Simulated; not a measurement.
# CH$_{11}$OPSi$_{3}$: what the fields show

Input file:

```
crystal:
  periodic: [false, false, false]
  atoms:
    - {symbol: C, position_ang: [0.088410, -1.617232, 2.664936]}
    - {symbol: O, position_ang: [-1.170257, 0.782874, 1.755126]}
    - {symbol: P, position_ang: [-0.632630, -1.435442, -0.618041]}
    - {symbol: Si, position_ang: [-1.168306, -0.868259, 1.511474]}
    - {symbol: Si, position_ang: [-1.951312, 2.185051, 1.321870]}
    - {symbol: Si, position_ang: [0.840763, 0.246784, -0.972695]}
    - {symbol: H, position_ang: [0.094533, -2.715048, 2.576147]}
    - {symbol: H, position_ang: [1.101572, -1.246903, 2.442323]}
    - {symbol: H, position_ang: [-0.147246, -1.353970, 3.708608]}
    - {symbol: H, position_ang: [-2.538749, -1.409045, 1.771954]}
    - {symbol: H, position_ang: [-3.082309, 2.446350, 2.260730]}
    - {symbol: H, position_ang: [-2.495741, 2.077088, -0.066887]}
    - {symbol: H, position_ang: [-0.980140, 3.311569, 1.390634]}
    - {symbol: H, position_ang: [-1.744050, -0.768191, -1.223010]}
    - {symbol: H, position_ang: [0.252714, 1.614667, -0.840110]}
    - {symbol: H, position_ang: [1.944470, 0.094710, 0.021951]}
    - {symbol: H, position_ang: [1.411593, 0.112834, -2.345775]}
basis:
  gaussian: {orbitals: def2-SVPD}
hamiltonian: {xc: {name: PBE0}}
output: {forces: true, orbitals: {seedname: orbitals}}
```

Run with:

```sh
dft run input.yaml --threads 4 --pin off --max-ram 7830MiB --events-out events.jsonl --progress --plain --runs-dir runs
```

Geometry: r2SCAN-D4/def2-SVP.

Level of theory: isolated molecule in a Gaussian basis; Kohn-Sham density functional theory, functional PBE0.

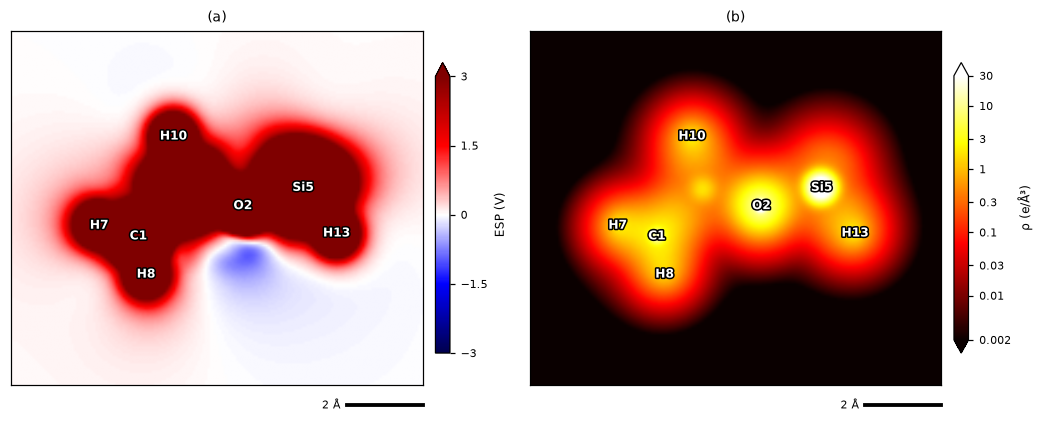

Figure 1. (a) electrostatic potential; (b) electron density on the plane of atoms O2, Si5 and H13.

Question: Interpret the plot.

Answer: The section cuts through C, O, Si and H sites.
Si–O (1.66 Å): the density is about 1 e/Å³ at the midpoint.
C–H (1.10 Å): ρ is about 1.9 e/Å³ halfway.
Si–H (1.49 Å): ρ at the midpoint is about 0.78 e/Å³.
In this plane, outside the dense part of the molecule, the potential is most negative (−1.0 V) near O2.

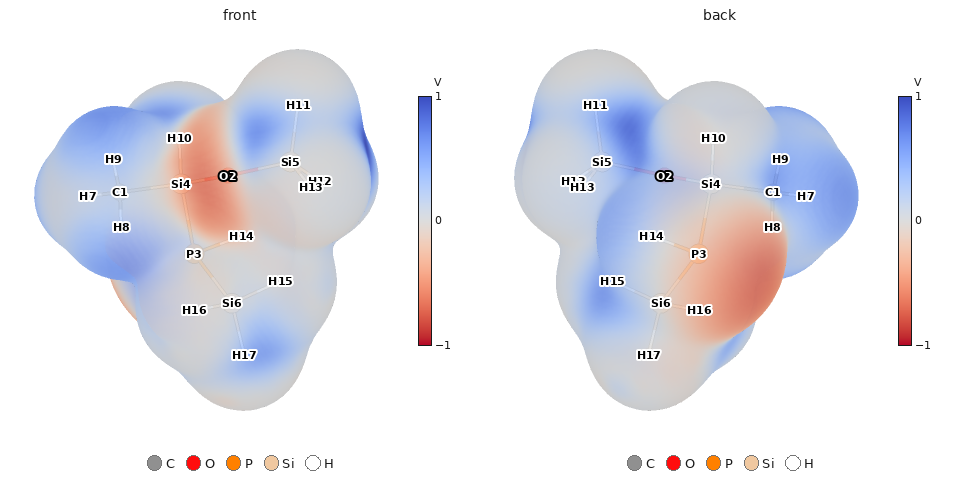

Figure 2. The molecular electrostatic potential painted on the density surface at 0.001 e/bohr³, seen from the front and from behind; red is negative and blue positive.

Question: Which sites attract a positive test charge, and which a negative one?

Answer: A positive charge is drawn to the negative regions and a negative charge to the positive ones. The most negative region (about −0.7 V, or −16 kcal/mol for a unit charge) lies over O2 and P3, the most positive (about +0.8 V, or +18 kcal/mol for a unit charge) over Si5.

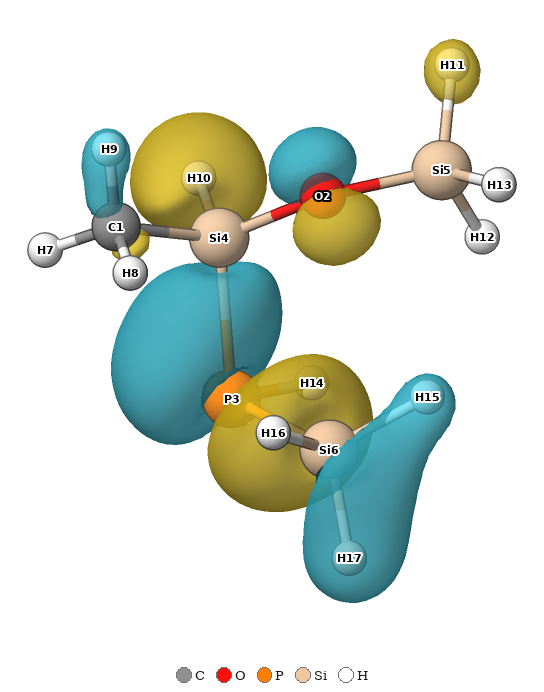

Figure 3. The HOMO−1 at ±0.1 Å⁻³ᐟ² (yellow and cyan are the two phases), seen at an oblique angle.

Question: Describe this orbital and give its energy.

Answer: By Hirshfeld shares it lies mainly on P3 (about 40 %), Si6 (about 20 %), Si4 (about 15 %), H10 (about 10 %) and O2 (about 5 %). Its energy is −8.31 eV.

Run time: the run behind this (17 atoms in its input) needed 9 s of wall time on 4 threads of Arm Neoverse V1. The host was shared with other jobs. The program was a development build.
